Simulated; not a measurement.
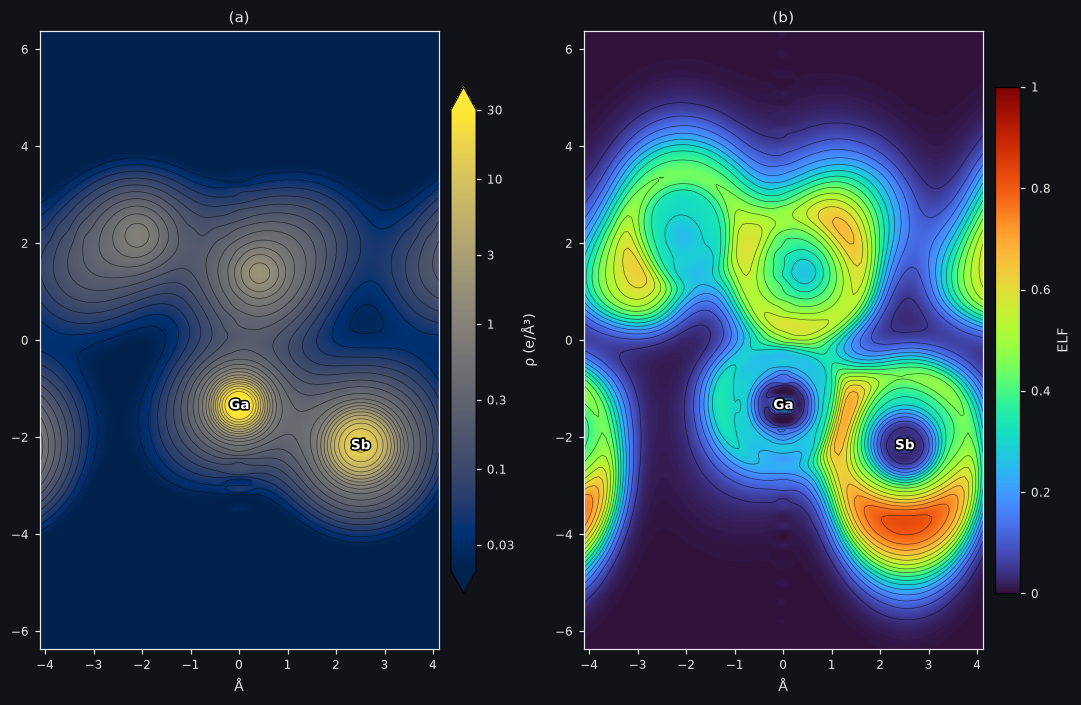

Figure 1: GaSb (slab). (a) valence pseudo-density; (b) ELF on the (110) plane of the calculation cell, a cut from vacuum to vacuum.

A point of a scan over the structure, not its minimum; PAW files of the earlier set (soft_1).

All numbers below come from DFT PBE+D3(BJ), scalar-relativistic, plane waves, PAW.

```
CELL_PARAMETERS angstrom
4.34917 0.00000 0.00000
-2.17458 3.76649 0.00000
0.00000 0.00000 18.91029
ATOMIC_POSITIONS crystal
Ga 0.33333 0.66667 0.28151
Sb 0.66667 0.33333 0.23797
Ga 0.22222 0.11111 0.46742
Sb 0.55556 0.77778 0.42583
```

Interpret the plot.

The section cuts through Ga and Sb sites.
Atoms just off the plane (Ga, 0.7 Å away and Sb, 0.7 Å away) can leave unmarked features too.
Ga–Sb (2.64 Å): the density is about 0.42 e/Å³ at the midpoint; the ELF peaks at about 0.70 between the atoms.
The density dies away to nearly zero in the vacuum.

Run time: the PBE+D3(BJ) relaxation behind this (4 atoms in its input) needed 65 s of wall time on one thread of Arm Neoverse V2, with a peak memory of 0.48 GiB. The host was shared with other jobs. The program was a development build.
